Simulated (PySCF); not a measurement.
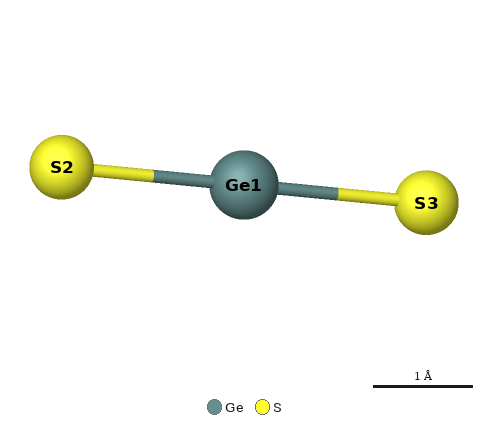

The atoms are numbered. Computed geometry: PBE0/def2-TZVP optimisation.

**What is the geometry at Ge1?**

Ge1 has 2 neighbours (S2 at 2.00, S3 at 2.00 Å); the arrangement is linear.

Run time: the calculation behind this (3 atoms in its input) took 54 s on 2 threads (processor not recorded).
